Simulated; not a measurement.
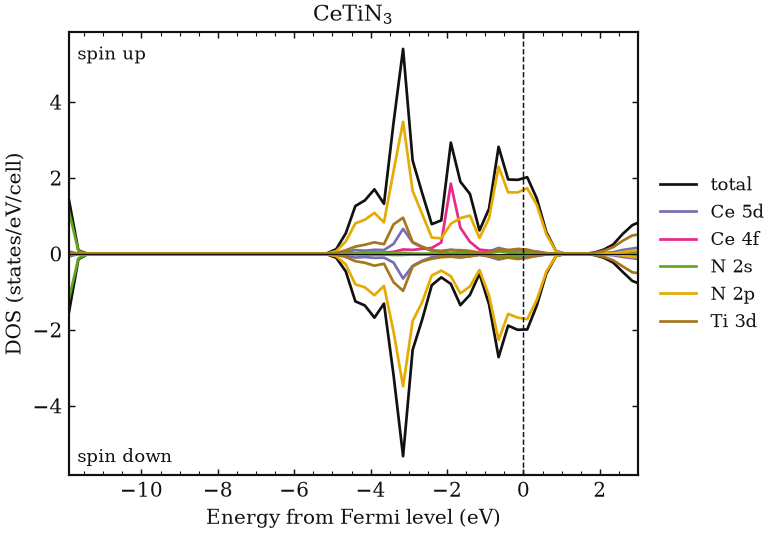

Density of states. Energies are counted from the Fermi level. The partial curves are projected on Löwdin-orthogonalised atomic shells. Spin-down states are drawn negative.

System: CeTiN₃, space group P4/mmm, 5 atoms in the cell.

```yaml
crystal:
  lattice:
    - [3.88092, 0.00000, 0.00000]
    - [0.00000, 3.88092, 0.00000]
    - [0.00000, 0.00000, 3.89858]
  atoms:
    - { symbol: Ce, position: [0.00000, 0.00000, 0.00000] }
    - { symbol: Ti, position: [0.50000, 0.50000, 0.50000] }
    - { symbol: N, position: [0.50000, 0.50000, 0.00000] }
    - { symbol: N, position: [0.50000, 0.00000, 0.50000] }
    - { symbol: N, position: [0.00000, 0.50000, 0.50000] }
```

Method: DFT with PBE, PAW plane waves, U = 6.99 eV, J = 0.41 eV on Ce f; U = 2.87 eV, J = 0.88 eV on Ti d, spin-polarised, 6×6×6 k mesh, 420 eV cutoff.

Metal or insulator, and how many states lie at the Fermi level?

Answer. It is a metal. The density of states at the Fermi level is about 4 per eV and cell (mean within 0.25 eV), or 0.8 per atom.

How spin-polarised are the states at the Fermi level?

Answer. At the Fermi level spin up gives about 2 and spin down about 2 states per eV, a polarisation (up − down)/(up + down) of about 0.0.

What do the unequal spin channels mean for the moment?

Answer. The two spin channels differ: the cell has a net moment of 1.0 μB, with spin up in the majority.

Which states dominate at the Fermi level?

Answer. By projected weight, the states within 0.3 eV of the Fermi level are N 2p (85 %).

The run may have settled in a state above the lowest, so this need not be the ground state. The structure was built from a prototype or by substitution, so it need not be a known phase. The cell is at 20 GPa in this functional.

The run behind this (5 atoms in its input) took 3.4 min on one thread (processor not recorded). The program was a development build.
